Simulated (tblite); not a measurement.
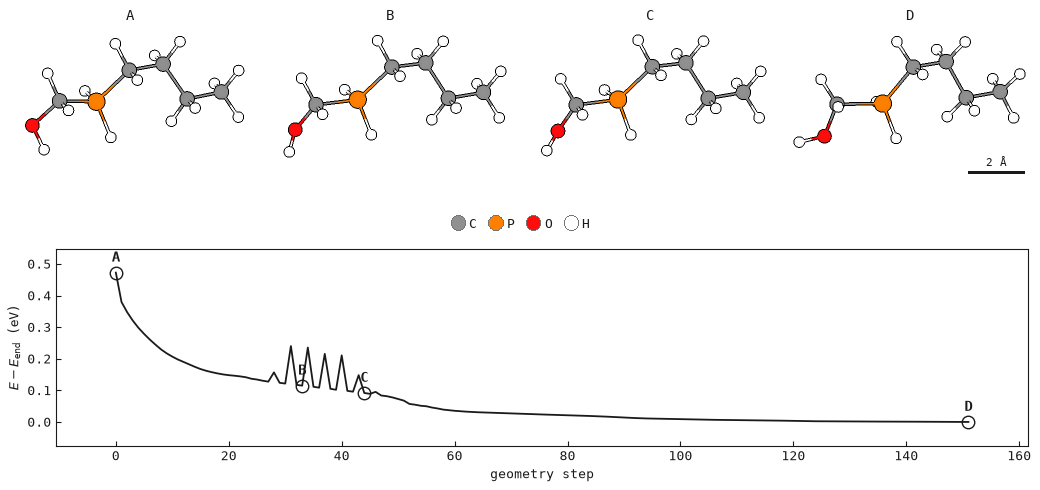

Frames of a relaxation of C$_{5}$H$_{14}$OP (charge +1), marked on the history of the run. The picture is a ball-and-stick view, seen at a tilt.

Method: GFN2-xTB geometry optimisation, gas phase in tblite 0.8.0. 

> Describe the path.

After 151 geometry steps the energy has fallen by 0.472 eV. An H atom moves most after the best rigid fit: 0.94 Å. By element the largest moves are H 0.94 Å, O 0.65 Å, P 0.39 Å, C 0.25 Å. Among the contacts that change: H–P 1.408 → 1.370 Å, C–P 1.786 → 1.824 Å, C–C 1.510 → 1.532 Å, C–O 1.423 → 1.405 Å. Among the angles between lasting bonds that change: C–P–C 102.8° → 115.7°, P–C–O 105.7° → 96.6°, C–P–H 112.4° → 103.5°. Among other motions, groups turn about C–O by about 125°. The run took 1.1 s on 1 thread of Intel(R) Xeon(R) Platinum 8488C (shared host). From step 0 to 33: an H atom moves most (0.61 Å), energy −0.358 eV. From step 33 to 44: the O atom moves most (0.12 Å), energy −0.023 eV. From step 44 to 151: an H atom moves most (0.62 Å), energy −0.092 eV.
